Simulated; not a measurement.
# Soft modes of SnPt

SnPt in the cubic space group Pm3̄m, with a = 3.381 Å. Frequencies computed with PBE by linear response on a 4 × 4 × 4 mesh of wavevectors, at the computed lattice constants.

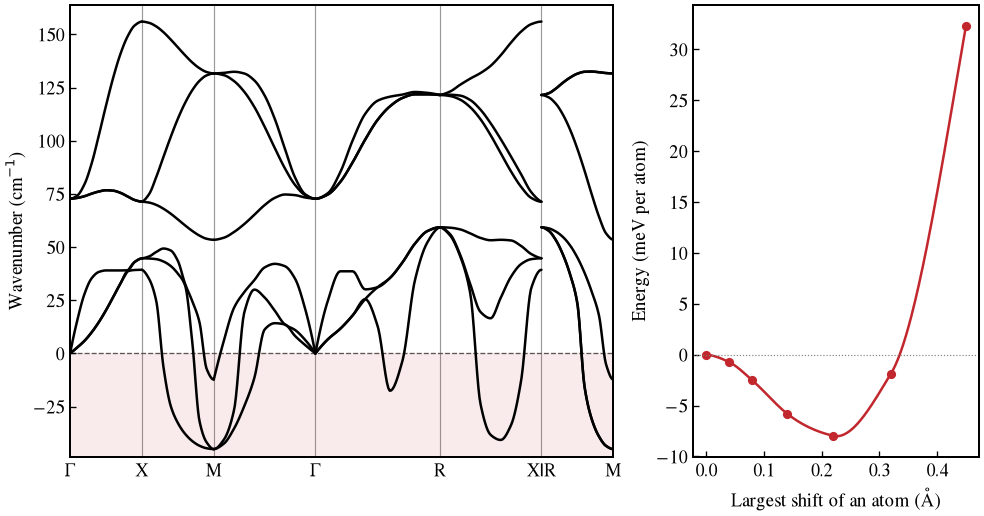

What lies below zero in the plot are imaginary frequencies. Three branches dip below zero; the softest mode has 45.0i cm⁻¹, at M. In the harmonic approximation the energy therefore falls when the atoms are displaced along that mode, so this structure of SnPt isn't a minimum of the energy with PBE. In it Pt has 86 % of the kinetic energy. The right-hand panel shows the energy as the atoms are moved along this pattern in the fixed cell: it falls to −8.0 meV per atom at a shift of about 0.22 Å and then rises again, one side of a double well. Interpolated over the whole Brillouin zone, roughly 12 % of the modes are imaginary. Vibrations at finite temperature, which this calculation leaves out, can still hold such a structure together.

This is a hypothetical crystal: its structure was drawn up for calculations, not measured.

Run time: 7.3 min on 4 threads of Intel Xeon Platinum 8259CL at 2.50GHz (Skylake/Cascade Lake), shared host (DFPT phonons, PBE, SnPt, 2 atoms, k-mesh 12×12×12, cutoff 420 eV, q-mesh 4×4×4).
